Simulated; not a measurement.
# Molecular dynamics, with input and output: Si2NH3BrF (part 2 of 2)

Continued. System: Si2NH3BrF. Method: RKS PBE-d3bj/def2-SVP. The geometry comes from this level: PBE0-D4/def2-TZVP.

Geometry of the input (Å):
```
F  -0.6294  -2.0219  1.1135
Si -0.8443  -0.6524  1.9476
Br 2.4426  -0.0291  -0.9259
N  -0.3407  0.4743  0.7437
Si 0.2360  0.2415  -0.8743
H  -0.3404  1.4375  1.0598
H  -0.0582  1.4591  -1.6622
H  -0.3734  -0.9661  -1.4582
```

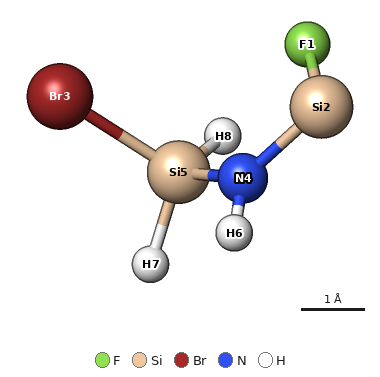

**Figure 1.** The geometry at step 13 of the log (ball-and-stick view, seen at a tilt; atoms are numbered from 1 in the order of the input).

Trajectory as extended XYZ, continued
```
8
Properties=species:S:1:pos:R:3:forces:R:3 step=5 time_fs=10.0 energy=-90020.74743 temperature=239.5
F    -0.6003   -2.0044    1.0399   -0.0527   0.2441   0.5256
Si   -0.8349   -0.6231    1.9867   -0.2523  -1.4840   0.3750
Br    2.4520   -0.0352   -0.9173   -0.4091   0.0843  -0.0480
N    -0.3421    0.4453    0.7613    0.3851  -1.7279  -1.1721
Si    0.1914    0.2317   -0.8878    0.0517  -0.5682  -1.4350
H    -0.4917    1.3906    0.8988   -0.3822   3.1158   0.8016
H    -0.1707    1.5892   -1.5620    0.2580  -0.8371   0.2290
H    -0.3988   -1.0327   -1.6489    0.4014   1.1730   0.7239
8
Properties=species:S:1:pos:R:3:forces:R:3 step=6 time_fs=12.0 energy=-90020.86536 temperature=325.7
F    -0.5943   -2.0018    1.0261   -0.0976   0.4273   0.7230
Si   -0.8348   -0.6218    1.9984   -0.0780  -1.5005  -0.1259
Br    2.4536   -0.0364   -0.9156   -0.5079   0.0837  -0.0652
N    -0.3413    0.4477    0.7575   -0.1469   0.3690  -0.4411
Si    0.1840    0.2285   -0.8940    0.2449  -0.3639  -1.1375
H    -0.5265    1.4309    0.9142    0.0300   0.7470   0.3419
H    -0.1816    1.5818   -1.5416    0.2464  -0.6782   0.0851
H    -0.4002   -1.0053   -1.6597    0.3091   0.9156   0.6197
8
Properties=species:S:1:pos:R:3:forces:R:3 step=7 time_fs=14.0 energy=-90020.85447 temperature=332.7
F    -0.5886   -1.9983    1.0139   -0.1319   0.5426   0.8591
Si   -0.8347   -0.6226    2.0098    0.0948  -1.3832  -0.6103
Br    2.4549   -0.0375   -0.9140   -0.5842   0.0753  -0.0843
N    -0.3409    0.4511    0.7525   -0.8386   2.6394   0.4669
Si    0.1770    0.2247   -0.9017    0.7663   0.0737  -0.3130
H    -0.5601    1.4999    0.9428    0.6013  -1.8807  -0.2466
H    -0.1831    1.5483   -1.5179    0.1406  -0.1333  -0.2260
H    -0.3898   -0.9429   -1.6467   -0.0482   0.0662   0.1542
8
Properties=species:S:1:pos:R:3:forces:R:3 step=8 time_fs=16.0 energy=-90020.79512 temperature=263.2
F    -0.5831   -1.9937    1.0033   -0.1612   0.6070   0.9573
Si   -0.8346   -0.6252    2.0205    0.2796  -1.2031  -1.1081
Br    2.4559   -0.0385   -0.9123   -0.6501   0.0609  -0.1012
N    -0.3428    0.4618    0.7488   -0.9628   2.0681   0.8471
Si    0.1711    0.2211   -0.9099    1.4760   0.6700   0.8833
H    -0.5707    1.4968    0.9619    0.6157  -1.6482  -0.3611
H    -0.1792    1.5098   -1.5028   -0.0104   0.5786  -0.5710
H    -0.3812   -0.8778   -1.6278   -0.5868  -1.1333  -0.5463
8
Properties=species:S:1:pos:R:3:forces:R:3 step=9 time_fs=18.0 energy=-90020.77123 temperature=221.8
F    -0.5779   -1.9878    0.9947   -0.1841   0.6258   1.0227
Si   -0.8340   -0.6296    2.0296    0.4417  -1.0129  -1.5419
Br    2.4566   -0.0396   -0.9108   -0.7100   0.0427  -0.1120
N    -0.3473    0.4782    0.7475   -0.4093  -1.2520   0.4256
Si    0.1672    0.2184   -0.9168    1.6611   0.8371   1.4468
H    -0.5577    1.4306    0.9672   -0.0004   1.3964   0.1752
H    -0.1758    1.4933   -1.5096   -0.0611   0.8536  -0.6848
H    -0.3951   -0.8561   -1.6298   -0.7379  -1.4907  -0.7316
8
Properties=species:S:1:pos:R:3:forces:R:3 step=10 time_fs=20.0 energy=-90020.79951 temperature=273.9
F    -0.5731   -1.9807    0.9882   -0.1929   0.5885   1.0352
Si   -0.8329   -0.6353    2.0367    0.5307  -0.7986  -1.7974
Br    2.4570   -0.0406   -0.9093   -0.7544   0.0228  -0.1169
N    -0.3530    0.4912    0.7473   -0.1617  -2.8097   0.1522
Si    0.1656    0.2169   -0.9218    0.9904   0.4360   0.8057
H    -0.5448    1.4179    0.9793   -0.2522   2.7216   0.4500
H    -0.1746    1.5096   -1.5426    0.0576   0.3758  -0.4358
H    -0.4372   -0.8915   -1.6598   -0.2176  -0.5364  -0.0929
8
Properties=species:S:1:pos:R:3:forces:R:3 step=11 time_fs=22.0 energy=-90020.85214 temperature=327.0
F    -0.5686   -1.9724    0.9837   -0.1833   0.4838   0.9796
Si   -0.8310   -0.6421    2.0413    0.5417  -0.5408  -1.8495
Br    2.4570   -0.0416   -0.9078   -0.7749   0.0036  -0.1190
N    -0.3592    0.4964    0.7475   -0.8133   0.7731   1.0422
Si    0.1653    0.2159   -0.9257    0.2301   0.1910  -0.0678
H    -0.5414    1.5094    1.0086    0.4333  -1.0534  -0.4904
H    -0.1713    1.5402   -1.5924    0.2100  -0.3359  -0.0452
H    -0.4878   -0.9475   -1.6934    0.3564   0.4786   0.5501
8
Properties=species:S:1:pos:R:3:forces:R:3 step=12 time_fs=24.0 energy=-90020.72565 temperature=204.9
F    -0.5646   -1.9631    0.9813   -0.1598   0.3252   0.8632
Si   -0.8284   -0.6497    2.0433    0.5196  -0.2564  -1.7870
Br    2.4566   -0.0426   -0.9064   -0.7810  -0.0131  -0.1165
N    -0.3676    0.5038    0.7506   -0.8151   1.7931   1.1057
Si    0.1653    0.2152   -0.9297   -0.1887   0.1722  -0.4095
H    -0.5215    1.5607    1.0191    0.5060  -2.2064  -0.7294
H    -0.1599    1.5581   -1.6440    0.2745  -0.7644   0.2502
H    -0.5247   -0.9853   -1.7060    0.6446   0.9498   0.8234
8
Properties=species:S:1:pos:R:3:forces:R:3 step=13 time_fs=26.0 energy=-90020.83262 temperature=305.7
F    -0.5608   -1.9531    0.9806   -0.1277   0.1102   0.6905
Si   -0.8250   -0.6576    2.0429    0.4842   0.0576  -1.6595
Br    2.4559   -0.0436   -0.9051   -0.7759  -0.0268  -0.1094
N    -0.3782    0.5162    0.7568   -0.3995   0.1106   0.3456
Si    0.1651    0.2147   -0.9342   -0.2561   0.2152  -0.1624
H    -0.4822    1.5275    1.0017    0.1919  -0.5918  -0.2355
H    -0.1380    1.5467   -1.6860    0.2362  -0.7834   0.3603
H    -0.5371   -0.9867   -1.6871    0.6468   0.9083   0.7704
8
Properties=species:S:1:pos:R:3:forces:R:3 step=14 time_fs=28.0 energy=-90020.82836 temperature=340.0
F    -0.5573   -1.9428    0.9812   -0.0860  -0.1608   0.4532
Si   -0.8210   -0.6655    2.0402    0.4260   0.4239  -1.4415
Br    2.4548   -0.0446   -0.9038   -0.7559  -0.0387  -0.0988
N    -0.3900    0.5288    0.7639    0.0069  -3.5878  -0.8893
Si    0.1645    0.2146   -0.9390    0.0529   0.3642   0.5960
H    -0.4354    1.4716    0.9753   -0.0970   3.0711   0.7286
H    -0.1069    1.5052   -1.7144    0.1138  -0.4037   0.2485
H    -0.5246   -0.9532   -1.6386    0.3391   0.3319   0.4032
8
Properties=species:S:1:pos:R:3:forces:R:3 step=15 time_fs=30.0 energy=-90020.91396 temperature=386.0
F    -0.5540   -1.9329    0.9829   -0.0321  -0.4979   0.1558
Si   -0.8164   -0.6728    2.0355    0.3204   0.7955  -1.0539
Br    2.4533   -0.0456   -0.9025   -0.7129  -0.0485  -0.0866
N    -0.4018    0.5316    0.7686    0.0611  -0.7005  -0.6157
Si    0.1640    0.2149   -0.9430    0.7345   0.7334   1.7002
H    -0.3922    1.5332    0.9767   -0.0330   0.2160   0.2225
H    -0.0715    1.4481   -1.7333   -0.0576   0.2731  -0.0797
H    -0.4992   -0.9070   -1.5745   -0.2804  -0.7712  -0.2426
8
Properties=species:S:1:pos:R:3:forces:R:3 step=16 time_fs=32.0 energy=-90020.74756 temperature=233.0
F    -0.5507   -1.9239    0.9848    0.0276  -0.8572  -0.1545
Si   -0.8113   -0.6790    2.0293    0.2015   1.1359  -0.6076
Br    2.4515   -0.0467   -0.9013   -0.6580  -0.0558  -0.0681
N    -0.4134    0.5325    0.7715    0.3623   1.7917  -0.4280
Si    0.1645    0.2162   -0.9446    1.2212   0.9080   2.5098
H    -0.3502    1.6033    0.9867   -0.2201  -2.1948  -0.1806
H    -0.0381    1.4014   -1.7553   -0.2012   0.8343  -0.3980
H    -0.4844   -0.8902   -1.5196   -0.7333  -1.5620  -0.6730
8
Properties=species:S:1:pos:R:3:forces:R:3 step=17 time_fs=34.0 energy=-90020.80952 temperature=287.6
F    -0.5474   -1.9167    0.9864    0.0798  -1.1890  -0.4178
Si   -0.8060   -0.6837    2.0223    0.1048   1.4284  -0.2516
Br    2.4493   -0.0478   -0.9001   -0.5982  -0.0587  -0.0415
N    -0.4241    0.5383    0.7734    0.5671   1.4481  -0.7002
Si    0.1667    0.2188   -0.9428    0.7921   0.2953   2.1706
H    -0.3165    1.5894    0.9898   -0.3232  -1.7518  -0.0505
H    -0.0124    1.3866   -1.7925   -0.2417   0.7372  -0.3206
H    -0.4977   -0.9333   -1.4904   -0.3806  -0.9096  -0.3883
8
Properties=species:S:1:pos:R:3:forces:R:3 step=18 time_fs=36.0 energy=-90020.84836 temperature=317.3
F    -0.5439   -1.9119    0.9872    0.1153  -1.4482  -0.6041
Si   -0.8005   -0.6864    2.0150    0.0361   1.6478  -0.0264
Br    2.4469   -0.0489   -0.8990   -0.5376  -0.0570  -0.0111
N    -0.4332    0.5482    0.7733    0.3195  -1.7728  -1.4640
Si    0.1700    0.2218   -0.9380   -0.0022  -0.3700   1.2143
H    -0.2952    1.5083    0.9909    0.0095   1.5474   0.6705
H     0.0041    1.4000   -1.8422   -0.2087   0.1268   0.1278
H    -0.5256   -1.0113   -1.4759    0.2682   0.3259   0.0929
8
Properties=species:S:1:pos:R:3:forces:R:3 step=19 time_fs=38.0 energy=-90020.75155 temperature=228.8
F    -0.5401   -1.9100    0.9868    0.1309  -1.6097  -0.7067
Si   -0.7949   -0.6869    2.0075   -0.0225   1.7313   0.1528
Br    2.4441   -0.0501   -0.8978   -0.4714  -0.0513   0.0158
N    -0.4415    0.5531    0.7691    0.2208  -2.4283  -1.6229
Si    0.1733    0.2243   -0.9315   -0.4850  -0.5831   0.4477
H    -0.2734    1.4863    1.0177    0.1646   2.2739   0.8387
H     0.0126    1.4183   -1.8871   -0.1710  -0.4183   0.5524
H    -0.5433   -1.0771   -1.4579    0.6336   1.0856   0.3222
8
Properties=species:S:1:pos:R:3:forces:R:3 step=20 time_fs=40.0 energy=-90020.76055 temperature=238.4
F    -0.5361   -1.9114    0.9849    0.1252  -1.6482  -0.7128
Si   -0.7893   -0.6850    2.0003   -0.0634   1.6639   0.2821
Br    2.4412   -0.0513   -0.8966   -0.3960  -0.0422   0.0349
N    -0.4491    0.5514    0.7605    0.8675   1.2347  -0.3976
Si    0.1759    0.2260   -0.9244   -0.5735  -0.5078   0.0781
H    -0.2452    1.5515    1.0768   -0.4784  -1.3149  -0.3217
H     0.0146    1.4206   -1.9110   -0.1546  -0.6279   0.7285
H    -0.5368   -1.1015   -1.4275    0.6731   1.2422   0.3084
```

Results in brief

| quantity | value |
| --- | --- |
| outcome | finished |
| mean temperature over the second half | 286 K |
| trajectory | 20 steps, 40 fs |
| ensemble | nvt_nose_hoover |
| temperature in the input | 500 K |
| time step | 2 fs |
| potential energy (last step) | −90020.7606 eV |
| mean-field energy (last step) | −90020.5250 eV |
| dispersion energy (last step) | −0.2356 eV |
| SCF solution under orbital rotations (last step) | stable |
| largest force (length of the vector) (last step) | 1.800 eV/Å |
| dipole moment (last step) | 2.15 D |
| wall time | 19 s (CPU time 72 s) |
| peak memory | 0.16 GiB |

So short a trajectory is not equilibrated. The mean temperature stays far from the 500 K of the thermostat over the second half: the run isn't equilibrated.

Hardware: 4 threads of Arm Neoverse V2. The host was shared, and the program was a development build.
